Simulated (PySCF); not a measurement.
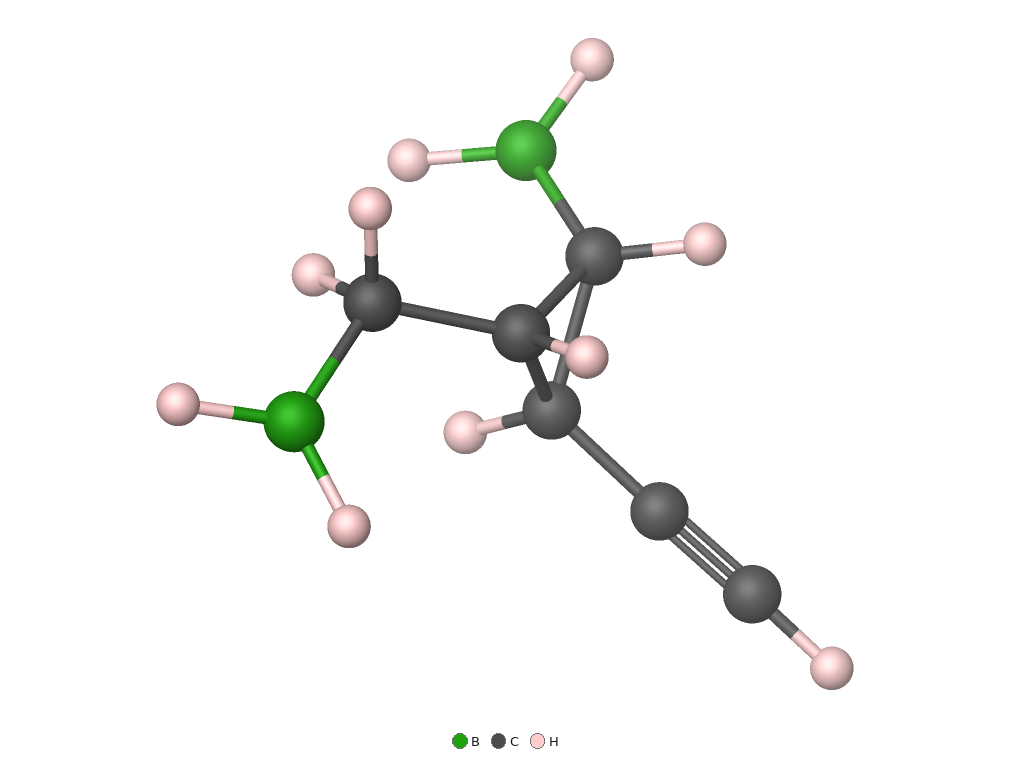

The geometry was computed by an optimisation with GFN2-xTB. No frequency run is at hand to confirm it as a minimum. Level of theory: CAM-B3LYP/def2-SVPD, gas phase (PySCF 2.14.0). Excitations: vertical, linear response.

**Estimate the HOMO energy (Kohn–Sham orbital).**

−8.61 eV.

**What is the brightest of the 8 lowest singlets?**

5.78 eV.

**Estimate the lowest vertical singlet excitation.**

5.23 eV.

**Give the LUMO energy (Kohn–Sham orbital) at this level.**

−0.53 eV.

The geometry is semi-empirical. Around B such bond lengths and angles can be off by a tenth of an ångström or more and by several degrees, and values that hang on the shape move with them.

Cost: the TDDFT CAM-B3LYP/def2-SVPD run behind this (18 atoms in its input) took 68 s of wall time on one thread of Arm Neoverse V1, with a peak memory of 1.1 GiB. The host was shared, so the time is rough.
